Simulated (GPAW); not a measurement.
# Screening of a field by 1T-GeS2 monolayer

How does 1T-GeS2 monolayer screen a perpendicular field?

Program: GPAW 26.7.0. Level of theory: GPAW, PAW setups; layer in a repeated cell with vacuum, relaxation of atoms and in-plane cell, in the first sound run; inputs show where later runs differ. Results are calculated unless marked as measured.

**1. The starting structure**

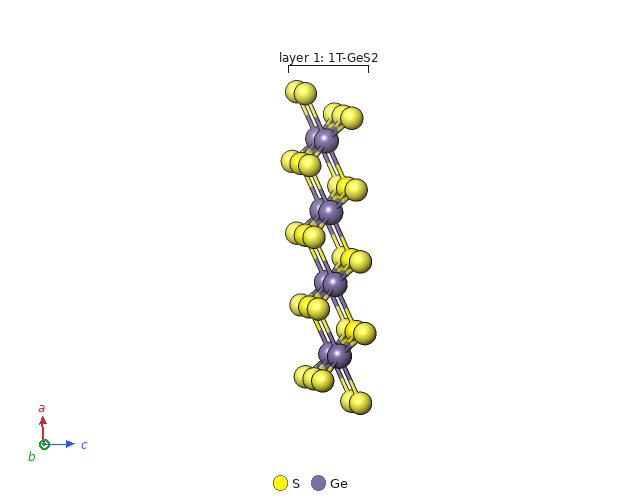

The starting structure, seen from the side, with the c axis across the page (sulfur yellow, germanium purple). 3×1×1 cells are drawn. Some periodic images of atoms are drawn too.

The cell holds 3 atoms: 2 S and 1 Ge. Cell: a = 3.450 Å, b = 3.450 Å, c = 19.789 Å, α = 90.0°, β = 90.0°, γ = 120.0°. Vacuum lies along c.

**2. Relaxing the atoms**

The atoms are relaxed first, since the surface dipole, and with it the work function, follows the positions of the outer layers.

The input, run.py:

```python
import json
import numpy as np
from ase import Atoms
from ase.filters import FrechetCellFilter
from ase.optimize import BFGS
from gpaw import GPAW, PW

slab = Atoms(
    ['S', 'Ge', 'S'],
    positions=[
        [1.72500, 0.99593, 9.00000],
        [0.00000, 0.00000, 9.89443],
        [-0.00000, 1.99186, 10.78885]],
    cell=[[3.45, 0.0, 0.0], [-1.725, 2.98779, 0.0], [0.0, 0.0, 19.7889]],
    pbc=[True, True, True])

slab.calc = GPAW(mode=PW(600), xc='PBE', kpts={'size': (9, 9, 1), 'gamma': True},
                 occupations={'name': 'fermi-dirac', 'width': 0.05}, nbands='200%',
                 convergence={'density': 1e-05}, maxiter=200,
                 symmetry={'tolerance': 1e-3}, txt='slab.txt')
result = {}
# The in-plane cell is free; stress needs a cell that repeats along all three vectors
path = []
opt = BFGS(FrechetCellFilter(slab, mask=[1, 1, 0, 0, 0, 1]), maxstep=0.2)
opt.attach(lambda: path.append((slab.get_potential_energy(), slab.positions.tolist(), slab.get_forces().tolist())))
result['relaxed'] = bool(opt.run(fmax=0.02, steps=45))
result['path'] = path
result['cell'] = slab.cell.tolist()
print('in-plane lattice', slab.cell.cellpar().round(4)[[0, 1, 5]])
energy = slab.get_potential_energy()
fermi = slab.calc.get_fermi_level()
v = slab.calc.get_electrostatic_potential().mean((0, 1)) - fermi
n = slab.calc.get_pseudo_density().mean((0, 1))
L = slab.cell[2, 2]
z = np.arange(len(v)) * L / len(v)
low, high = slab.positions[:, 2].min(), slab.positions[:, 2].max()
below, above = np.interp([low - 6.8, high + 6.8], z, v)
slopes = [np.interp(x, z, np.gradient(v, z)) for x in (low - 6.8, high + 6.8)]
eps = np.array([[slab.calc.get_eigenvalues(k, s) for k in range(len(slab.calc.get_ibz_k_points()))]
                for s in range(slab.calc.get_number_of_spins())]) - fermi
top, bottom = eps[eps < 0].max(), eps[eps > 0].min()
dipole = slab.get_dipole_moment()[2]
print(f'energy {energy:.4f} eV, Fermi level {fermi:.4f} eV, dipole {dipole:.5f} e A')
print(f'potential 6.8 A off the faces, from the Fermi level: lower {below:.4f} eV, upper {above:.4f} eV')
print(f'slope of the potential there: lower {slopes[0]:.5f}, upper {slopes[1]:.5f} eV/A')
print(f'nearest levels on the mesh: {top:.4f} and {bottom:.4f} eV')
print('magnetic moment', round(slab.get_magnetic_moment(), 3))
result.update(energy=energy, fermi=fermi, dipole=dipole, below=below, above=above, slopes=slopes, edges=[top, bottom],
              z=z.tolist(), v=v.tolist(), n=n.tolist(), positions=slab.positions.tolist(),
              forces=slab.get_forces(apply_constraint=False).tolist(), moments=slab.get_magnetic_moments().tolist())
json.dump(result, open('result.json', 'w'))
```

Command:

```sh
$ OMP_NUM_THREADS=1 OPENBLAS_NUM_THREADS=1 python run.py
```

What it wrote:

```text
Step          Energy          fmax
BFGS:    0       -9.974455        6.486766
BFGS:    1      -11.597424        4.272623
BFGS:    2      -12.739254        1.842253
BFGS:    3      -12.941526        0.943115
BFGS:    4      -13.023267        1.144098
BFGS:    5      -13.104204        1.232520
BFGS:    6      -13.206144        1.011084
BFGS:    7      -13.296080        0.575805
BFGS:    8      -13.339730        0.080093
BFGS:    9      -13.340699        0.002234
in-plane lattice [  3.4424   3.4424 120.    ]
energy -13.3407 eV, Fermi level -2.7103 eV, dipole 0.00017 e A
potential 6.8 A off the faces, from the Fermi level: lower 6.0551 eV, upper 6.0564 eV
slope of the potential there: lower -0.00049, upper -0.00032 eV/A
nearest levels on the mesh: -0.4144 and 0.4008 eV
magnetic moment 0.0
```

The job ended after 3.9 min (1 thread of Arm Neoverse V1, shared host; peak memory 0.29 GiB).

This step gave:

| Quantity | Value |
| --- | --- |
| dipole along the normal | 1.67e-4 e·Å |
| levels nearest the Fermi level on the mesh | -0.4144, 0.4008 eV from the Fermi level |

The electrostatic potential energy of an electron (without an applied field's), less the Fermi level, planar mean by z:

```tsv
z (Å)	electrostatic potential energy of an electron (without an applied field's), less the Fermi level, planar mean (eV)
0	6.06
1	6.06
2	6.05
3	6.05
4	6.05
5	6.05
6	6.03
7	5.64
8	-2.78
9	-6.26
10	-14.5
11	-10.5
12	1.26
13	5.84
14	6.05
15	6.06
16	6.06
17	6.06
18	6.06
19	6.06
```

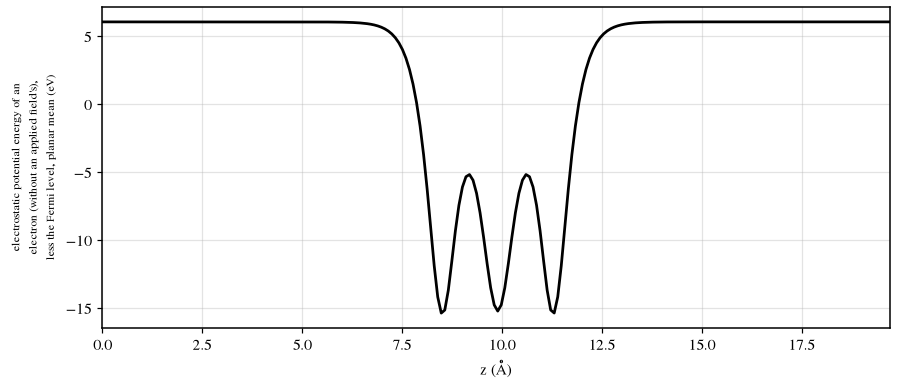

Electrostatic potential energy of an electron (without an applied field's), less the Fermi level, planar mean against z.

The pseudo valence density, planar mean by z:

```tsv
z (Å)	pseudo valence density, planar mean (e/Å³)
4	2.3e-6
6	9.7e-4
8	0.308
10	0.0959
12	0.216
14	5.2e-4
16	1.2e-6
```

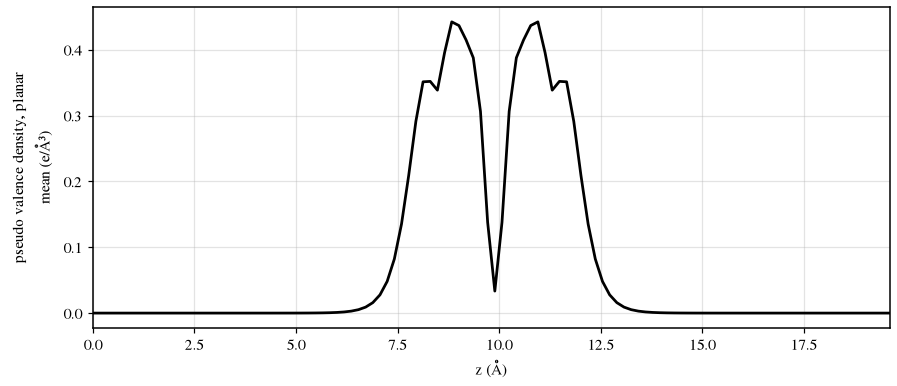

Pseudo valence density, planar mean, plotted against z.

The relaxation lowered the energy of the cell by 3.37 eV (energies extrapolated to zero smearing; the optimiser's log prints free energies). The largest force left on a free atom is 0.0014 eV/Å.

**3. The slab's potential**

With the geometry fixed, the planar mean of the potential gives the vacuum level on each side.

This step: GPAW, PAW setups; slab in vacuum (GPAW 26.7.0).

The cell differs from the one that the last finished run ended in (c 19.789 → 20.794 Å).

run.py, as its differences from that of step 2:

```diff
@@ -3,4 +3,2 @@
 from ase import Atoms
-from ase.filters import FrechetCellFilter
-from ase.optimize import BFGS
 from gpaw import GPAW, PW
@@ -10,21 +8,14 @@
     positions=[
-        [1.72500, 0.99593, 9.00000],
-        [0.00000, 0.00000, 9.89443],
-        [-0.00000, 1.99186, 10.78885]],
-    cell=[[3.45, 0.0, 0.0], [-1.725, 2.98779, 0.0], [0.0, 0.0, 19.7889]],
-    pbc=[True, True, True])
+        [1.72118, 0.99373, 9.00000],
+        [-0.00000, -0.00000, 10.39709],
+        [0.00000, 1.98745, 11.79418]],
+    cell=[[3.44236, 0.0, 0.0], [-1.72118, 2.98118, 0.0], [0.0, 0.0, 20.7942]],
+    pbc=[True, True, False])
 
-slab.calc = GPAW(mode=PW(600), xc='PBE', kpts={'size': (9, 9, 1), 'gamma': True},
+slab.calc = GPAW(mode=PW(400), xc='PBE', kpts={'size': (9, 9, 1), 'gamma': True},
                  occupations={'name': 'fermi-dirac', 'width': 0.05}, nbands='200%',
                  convergence={'density': 1e-05}, maxiter=200,
+                 poissonsolver={'dipolelayer': 'xy'},
                  symmetry={'tolerance': 1e-3}, txt='slab.txt')
 result = {}
-# The in-plane cell is free; stress needs a cell that repeats along all three vectors
-path = []
-opt = BFGS(FrechetCellFilter(slab, mask=[1, 1, 0, 0, 0, 1]), maxstep=0.2)
-opt.attach(lambda: path.append((slab.get_potential_energy(), slab.positions.tolist(), slab.get_forces().tolist())))
-result['relaxed'] = bool(opt.run(fmax=0.02, steps=45))
-result['path'] = path
-result['cell'] = slab.cell.tolist()
-print('in-plane lattice', slab.cell.cellpar().round(4)[[0, 1, 5]])
 energy = slab.get_potential_energy()
```

What it wrote:

```text
energy -13.3153 eV, Fermi level -2.8728 eV, dipole 0.00046 e A
potential 6.8 A off the faces, from the Fermi level: lower 6.0552 eV, upper 6.0586 eV
slope of the potential there: lower -0.00010, upper 0.00010 eV/A
nearest levels on the mesh: -0.4150 and 0.4013 eV
magnetic moment 0.0
```

Elapsed: 11 s, on 1 thread; peak memory 0.2 GiB.

Numbers from this step:

| Quantity | Value |
| --- | --- |
| dipole along the normal | 4.56e-4 e·Å |
| levels nearest the Fermi level on the mesh | -0.4150, 0.4013 eV from the Fermi level |
| upper work function | 6.059 eV |
| lower work function | 6.055 eV |
| upper ionisation energy | 6.474 eV |

Electrostatic potential energy of an electron (without an applied field's), less the Fermi level, planar mean against z:

```tsv
z (Å)	electrostatic potential energy of an electron (without an applied field's), less the Fermi level, planar mean (eV)
0	6.06
1	6.06
2	6.06
3	6.06
4	6.05
5	6.05
6	6.05
7	5.97
8	4.09
9	-15.3
10	-8.91
11	-5.82
12	-11.4
13	5.03
14	6.01
15	6.06
16	6.06
17	6.06
18	6.06
19	6.06
20	6.06
```

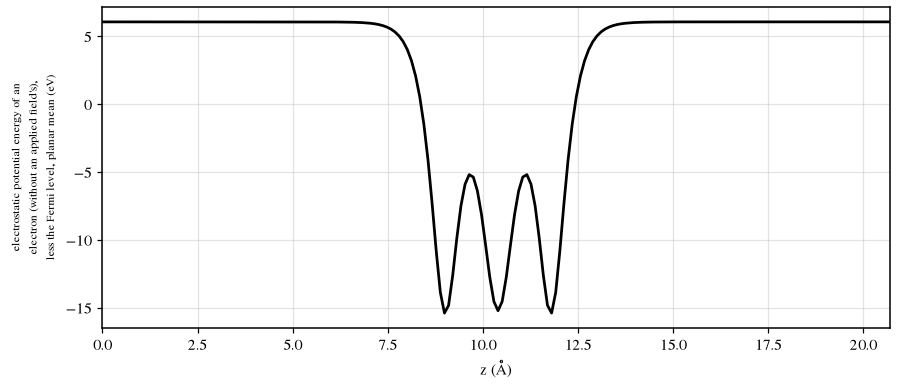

Electrostatic potential energy of an electron (without an applied field's), less the Fermi level, planar mean against z.

Table of pseudo valence density, planar mean by z:

```tsv
z (Å)	pseudo valence density, planar mean (e/Å³)
4	6.2e-7
6	2.1e-4
8	0.104
10	0.326
12	0.347
14	0.00254
16	6.3e-6
```

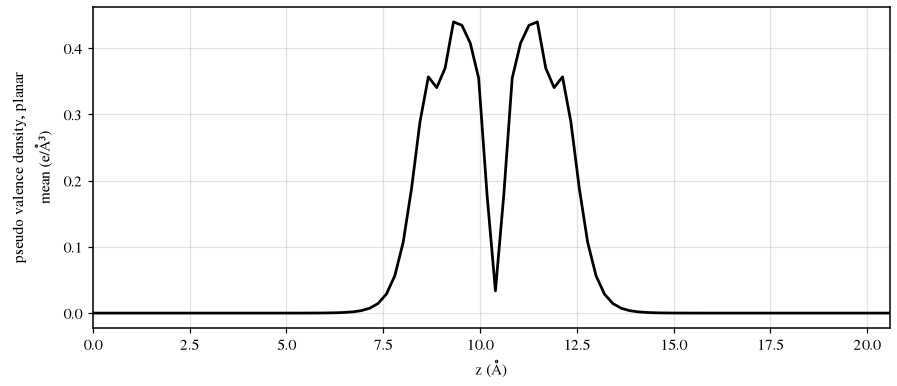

Pseudo valence density, planar mean, plotted against z.

The layer is gapped, so the Fermi level lies somewhere inside the gap, set by smearing and numerics, and these work functions are no property of the material; the band edges below the vacuum level are. The potential is flat to 1.0e-4 eV/Å where it is read, so the vacuum is wide enough.

**4. In a field**

A uniform field along the normal polarises the slab; the atoms stay fixed, so this is the electronic response alone.

run.py, as its differences from that of step 3:

```diff
@@ -4,2 +4,3 @@
 from gpaw import GPAW, PW
+from gpaw.external import ConstantElectricField
 
@@ -18,2 +19,3 @@
                  poissonsolver={'dipolelayer': 'xy'},
+                 external=ConstantElectricField(-0.2, [0, 0, 1]),
                  symmetry={'tolerance': 1e-3}, txt='slab.txt')
```

What it wrote:

```text
energy -13.3206 eV, Fermi level -2.8744 eV, dipole -0.05362 e A
potential 6.8 A off the faces, from the Fermi level: lower 5.5863 eV, upper 6.5318 eV
slope of the potential there: lower -0.00010, upper 0.00010 eV/A
nearest levels on the mesh: -0.4148 and 0.4012 eV
magnetic moment 0.0
```

Run time: 33 s. Hardware: 1 thread; peak memory 0.26 GiB.

This step gave:

```yaml
dipole_along_the_normal: -0.05362 e·Å
levels_nearest_the_fermi_level_on_the_mesh: -0.4148, 0.4012 eV from the Fermi level
potential_below_the_slab_the_applied_field_s_own_ramp_left_out: 5.586 eV from the Fermi level
potential_above_the_slab_the_applied_field_s_own_ramp_left_out: 6.532 eV from the Fermi level
```

Electrostatic potential energy of an electron (without an applied field's), less the Fermi level, planar mean against z:

```tsv
z (Å)	electrostatic potential energy of an electron (without an applied field's), less the Fermi level, planar mean (eV)
0	6.06
2	5.59
4	5.59
6	5.58
8	3.67
10	-8.98
12	-11.1
14	6.48
16	6.53
18	6.53
20	6.53
```

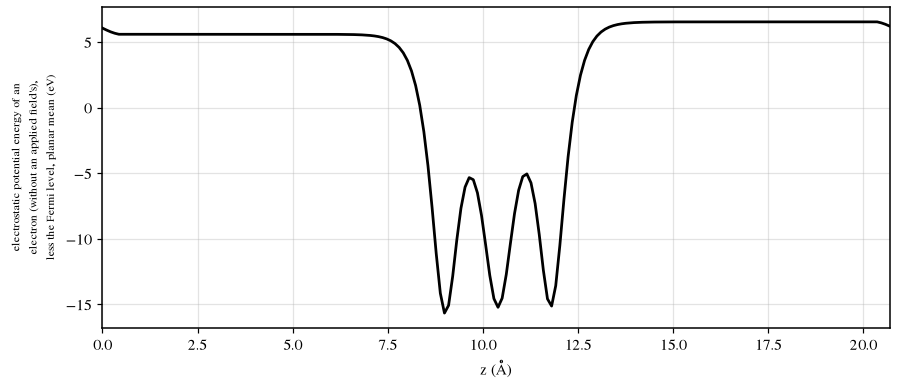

Electrostatic potential energy of an electron (without an applied field's), less the Fermi level, planar mean, plotted against z.

Force by atom:

```tsv
atom	x (eV/Å)	y (eV/Å)	z (eV/Å)	size
S1	0.0000	0.0000	0.0298	0.0298
Ge2	0.0000	0.0000	-0.0620	0.0620
S3	0.0000	0.0000	0.0319	0.0319
```

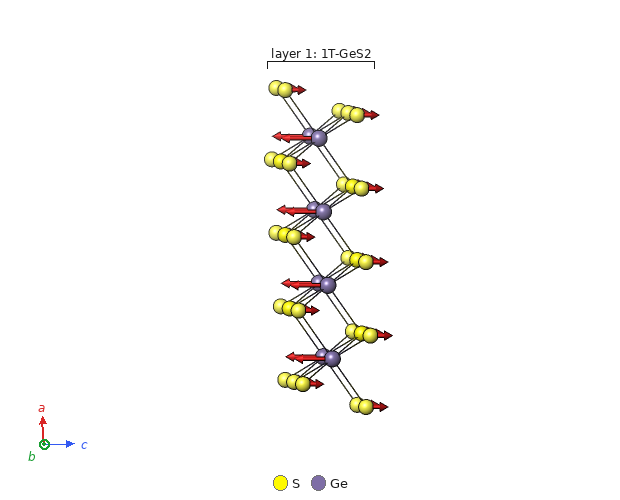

Force as arrows, the longest 0.0620 eV/Å. 3×1×1 cells are drawn. Some periodic images of atoms are drawn too.

The dipole is now -0.0536 e Å, against 4.6e-4 in the run without a field.

**5. Field on**

run.py, as its differences from that of step 4:

```diff
@@ -19,3 +19,3 @@
                  poissonsolver={'dipolelayer': 'xy'},
-                 external=ConstantElectricField(-0.2, [0, 0, 1]),
+                 external=ConstantElectricField(-0.1, [0, 0, 1]),
                  symmetry={'tolerance': 1e-3}, txt='slab.txt')
```

What it wrote:

```text
energy -13.3166 eV, Fermi level -2.8732 eV, dipole -0.02681 e A
potential 6.8 A off the faces, from the Fermi level: lower 5.8211 eV, upper 6.2938 eV
slope of the potential there: lower -0.00010, upper 0.00010 eV/A
nearest levels on the mesh: -0.4149 and 0.4013 eV
magnetic moment 0.0
```

Wall time 33 s (1 thread); peak memory 0.25 GiB.

Numbers from this step:

| Property | Result |
| --- | --- |
| dipole along the normal | -0.02681 e·Å |
| levels nearest the Fermi level on the mesh | -0.4149, 0.4013 eV from the Fermi level |
| potential below the slab, the applied field's own ramp left out | 5.821 eV from the Fermi level |
| potential above the slab, the applied field's own ramp left out | 6.294 eV from the Fermi level |

Table of electrostatic potential energy of an electron (without an applied field's), less the Fermi level, planar mean by z:

```tsv
z (Å)	electrostatic potential energy of an electron (without an applied field's), less the Fermi level, planar mean (eV)
0	6.06
1	5.82
2	5.82
3	5.82
4	5.82
5	5.82
6	5.82
7	5.74
8	3.88
9	-15.5
10	-8.95
11	-5.77
12	-11.3
13	5.25
14	6.24
15	6.29
16	6.29
17	6.29
18	6.29
19	6.29
20	6.29
```

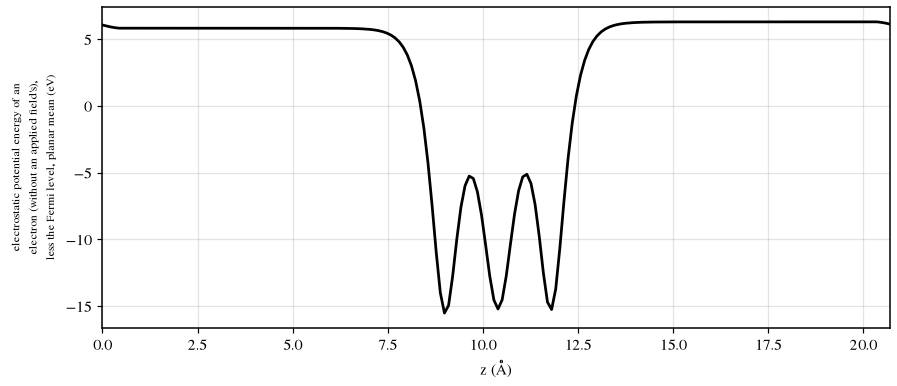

Electrostatic potential energy of an electron (without an applied field's), less the Fermi level, planar mean, plotted against z.

The dipole is now -0.0268 e Å, against 4.6e-4 in the run without a field.

**6. Field on**

run.py, as its differences from that of step 5:

```diff
@@ -19,3 +19,3 @@
                  poissonsolver={'dipolelayer': 'xy'},
-                 external=ConstantElectricField(-0.1, [0, 0, 1]),
+                 external=ConstantElectricField(-0.05, [0, 0, 1]),
                  symmetry={'tolerance': 1e-3}, txt='slab.txt')
```

What it wrote:

```text
energy -13.3156 eV, Fermi level -2.8729 eV, dipole -0.01340 e A
potential 6.8 A off the faces, from the Fermi level: lower 5.9388 eV, upper 6.1752 eV
slope of the potential there: lower -0.00010, upper 0.00010 eV/A
nearest levels on the mesh: -0.4150 and 0.4013 eV
magnetic moment 0.0
```

The job ended after 33 s (1 thread; peak memory 0.26 GiB).

**7. Field on**

run.py, as its differences from that of step 6:

```diff
@@ -19,3 +19,3 @@
                  poissonsolver={'dipolelayer': 'xy'},
-                 external=ConstantElectricField(-0.05, [0, 0, 1]),
+                 external=ConstantElectricField(0.05, [0, 0, 1]),
                  symmetry={'tolerance': 1e-3}, txt='slab.txt')
```

What it wrote:

```text
energy -13.3156 eV, Fermi level -2.8729 eV, dipole 0.01340 e A
potential 6.8 A off the faces, from the Fermi level: lower 6.1752 eV, upper 5.9388 eV
slope of the potential there: lower -0.00010, upper 0.00010 eV/A
nearest levels on the mesh: -0.4150 and 0.4013 eV
magnetic moment 0.0
```

Run time: 33 s. Hardware: 1 thread; peak memory 0.25 GiB.

Table of electrostatic potential energy of an electron (without an applied field's), less the Fermi level, planar mean by z:

```tsv
z (Å)	electrostatic potential energy of an electron (without an applied field's), less the Fermi level, planar mean (eV)
0	6.06
1	6.18
2	6.18
3	6.18
4	6.17
5	6.17
6	6.17
7	6.09
8	4.19
9	-15.3
10	-8.89
11	-5.85
12	-11.5
13	4.92
14	5.89
15	5.94
16	5.94
17	5.94
18	5.94
19	5.94
20	5.94
```

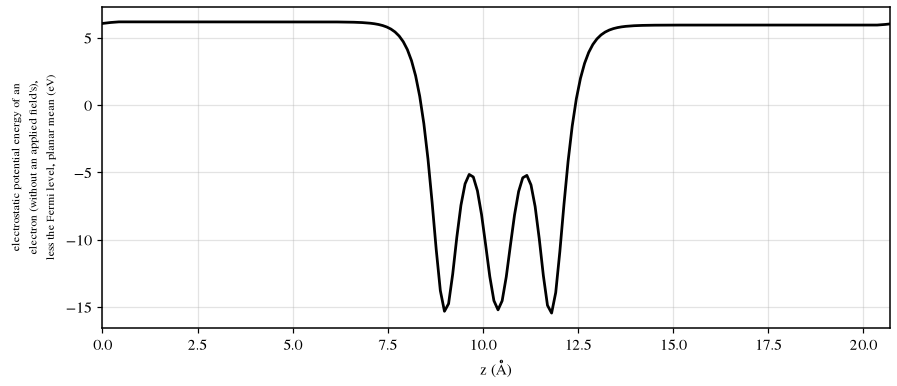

Electrostatic potential energy of an electron (without an applied field's), less the Fermi level, planar mean, plotted against z.

**8. In a field**

run.py, as its differences from that of step 7:

```diff
@@ -19,3 +19,3 @@
                  poissonsolver={'dipolelayer': 'xy'},
-                 external=ConstantElectricField(0.05, [0, 0, 1]),
+                 external=ConstantElectricField(0.1, [0, 0, 1]),
                  symmetry={'tolerance': 1e-3}, txt='slab.txt')
```

What it wrote:

```text
energy -13.3166 eV, Fermi level -2.8732 eV, dipole 0.02681 e A
potential 6.8 A off the faces, from the Fermi level: lower 6.2938 eV, upper 5.8211 eV
slope of the potential there: lower -0.00010, upper 0.00010 eV/A
nearest levels on the mesh: -0.4149 and 0.4013 eV
magnetic moment 0.0
```

Elapsed: 33 s, on 1 thread; peak memory 0.25 GiB.

The dipole is now 0.0268 e Å, against 4.6e-4 in the run without a field.

(Continued in part 2 of 2.)

[Logs are printed without paths, hosts, clocks, repeated set-up lines and the standing remarks that a program may print on its own settings, such as how far it seeks lower states.]

[Hosts, paths, dates, database ids (printed as entryN), source tags and the programs' standing remarks are cut or masked in the printed files.]
